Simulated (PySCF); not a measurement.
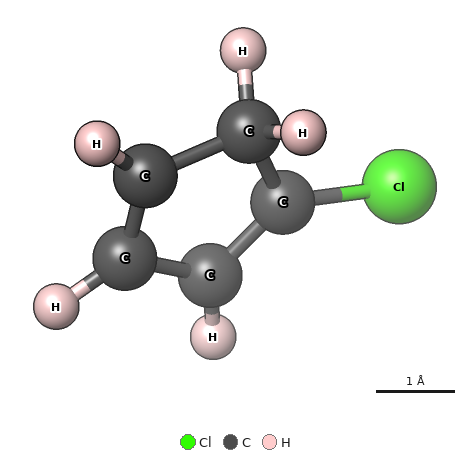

Figure 1. The structure (ball-and-stick view, seen at a tilt). Bond lengths as drawn: C–C 1.34 to 1.49 Å, C–Cl 1.71 Å and C–H 1.07 to 1.09 Å.

# Run report: C5H5Cl, spin–spin coupling calculation

The run: spin–spin coupling calculation of C5H5Cl. Method and program: OPBE/6-31G indirect spin-spin coupling, non-relativistic, gas phase (PySCF 2.14.0).

Some settings of this run were made unusual or wrong on purpose. The geometry comes from this level: GFN2-xTB.

**The input**
```
{"job": {"kind": "j", "xc": "OPBE", "basis": "6-31G", "grid": 0, "scf": {"max_cycle": 81}}, "charge": 0, "multiplicity": 1}
Cl    -2.569757     1.124013     0.203930
C     -0.971959     0.541489     0.019924
C      0.061787     1.162506    -0.568932
C      1.215541     0.293671    -0.488587
C      0.885420    -0.841948     0.141266
C     -0.554679    -0.799097     0.533452
H      0.057772     2.133793    -1.026287
H      2.179409     0.554016    -0.886166
H      1.521440    -1.680180     0.354803
H     -1.130339    -1.606226     0.077051
H     -0.689210    -0.879366     1.613581
```

The first line tells a small driver script what to run in PySCF; the rest is the geometry in Å.

Machine: 1 CPU thread, shared host.

Launched with:
```bash
OMP_NUM_THREADS=1 python <driver script> task.json out
```

**Log**
```
final grid: 10160 points
cycle   1  E = -653.5620190813  dE =  8.607e-01  |g| = 4.205e-01  |ddm| = 3.563e+00
cycle   2  E = -653.4709444194  dE =  9.107e-02  |g| = 6.935e-01  |ddm| = 1.417e+00
cycle   3  E = -653.6003990589  dE = -1.295e-01  |g| = 2.120e-01  |ddm| = 1.060e+00
cycle   4  E = -653.6146203946  dE = -1.422e-02  |g| = 2.712e-02  |ddm| = 2.975e-01
cycle   5  E = -653.6147617964  dE = -1.414e-04  |g| = 1.554e-02  |ddm| = 7.277e-02
cycle   6  E = -653.6148230516  dE = -6.126e-05  |g| = 6.408e-03  |ddm| = 2.507e-02
cycle   7  E = -653.6148342263  dE = -1.117e-05  |g| = 1.544e-03  |ddm| = 9.116e-03
cycle   8  E = -653.6148349552  dE = -7.289e-07  |g| = 4.098e-04  |ddm| = 2.434e-03
cycle   9  E = -653.6148350010  dE = -4.584e-08  |g| = 4.852e-05  |ddm| = 6.383e-04
cycle  10  E = -653.6148350018  dE = -8.058e-10  |g| = 1.407e-05  |ddm| = 1.238e-04
converged SCF energy = -653.6148350018

Indirect spin-spin couplings (Hz)
  i      j    bonds     total        FC       PSO       DSO        SD
  1 C    2 C    1     85.872    92.015    -6.446     0.303         -
  1 C    3 C    2      4.961     4.728     0.196     0.037         -
  1 C    4 C    2     10.510    10.143     0.313     0.054         -
  1 C    5 C    1     52.819    54.141    -1.628     0.307         -
  1 C    6 H    2     -6.396    -5.071    -1.015    -0.310         -
  1 C    7 H    3     11.122    11.454     0.146    -0.479         -
  1 C    8 H    3      5.374     5.527     0.281    -0.435         -
  1 C    9 H    2     -6.707    -6.685    -0.091     0.068         -
  1 C   10 H    2     -6.713    -6.694    -0.089     0.069         -
  2 C    3 C    1     61.560    63.823    -2.518     0.255         -
  2 C    4 C    2     -1.804    -1.792    -0.011    -0.000         -
  2 C    5 C    2      7.246     7.485    -0.249     0.009         -
  2 C    6 H    1    157.140   155.785     0.308     1.048         -
  2 C    7 H    2      1.828     2.449    -0.323    -0.298         -
  2 C    8 H    3      8.731     9.215     0.061    -0.545         -
  2 C    9 H    3      3.441     3.769     0.034    -0.363         -
  2 C   10 H    3      3.468     3.796     0.034    -0.362         -
  3 C    4 C    1     75.249    82.335    -7.310     0.224         -
  3 C    5 C    2      1.710     1.976    -0.268     0.003         -
  3 C    6 H    2      0.343     0.971    -0.312    -0.315         -
  3 C    7 H    1    154.260   153.051     0.246     0.963         -
  3 C    8 H    2     -3.224    -1.556    -1.170    -0.498         -
  3 C    9 H    3      5.837     6.207     0.007    -0.378         -
  3 C   10 H    3      5.824     6.194     0.007    -0.377         -
  4 C    5 C    1     46.301    47.500    -1.443     0.244         -
  4 C    6 H    3      8.438     8.889     0.106    -0.558         -
  4 C    7 H    2     -3.275    -1.614    -1.164    -0.497         -
  4 C    8 H    1    161.866   160.702     0.215     0.950         -
  4 C    9 H    2     -6.064    -5.980     0.015    -0.098         -
  4 C   10 H    2     -6.064    -5.980     0.013    -0.097         -
  5 C    6 H    3      6.299     6.672     0.148    -0.521         -
  5 C    7 H    3      7.482     7.876     0.134    -0.529         -
  5 C    8 H    2      5.051     5.368    -0.032    -0.285         -
  5 C    9 H    1    142.611   140.667     0.878     1.067         -
  5 C   10 H    1    142.644   140.699     0.877     1.068         -
  6 H    7 H    3      2.913     3.330     0.272    -0.689         -
  6 H    8 H    4     -0.382     0.986     0.719    -2.087         -
  6 H    9 H    4     -2.759    -1.529     0.676    -1.905         -
  6 H   10 H    4     -2.748    -1.519     0.675    -1.904         -
  7 H    8 H    3      6.720     7.670     0.126    -1.076         -
  7 H    9 H    4     -3.418    -2.200     0.660    -1.878         -
  7 H   10 H    4     -3.422    -2.206     0.659    -1.876         -
  8 H    9 H    3      1.605     2.108     0.332    -0.835         -
  8 H   10 H    3      1.598     2.101     0.332    -0.835         -
  9 H   10 H    2    -28.672   -28.070     1.185    -1.787         -
```

**Outcome**

```tsv
quantity	value
outcome	converged
total energy	−653.614835 hartree
HOMO	−5.13 eV
LUMO	−1.38 eV
dipole moment	1.59 D
wall time	4.9 s
peak memory	0.49 GiB
```

Some settings of this run were drawn to be unusual or wrong; see grid = 0. It converged; results that depend on the unusual settings are not reference values.

Hardware: one thread of Arm Neoverse V1. The machine was shared with other jobs.
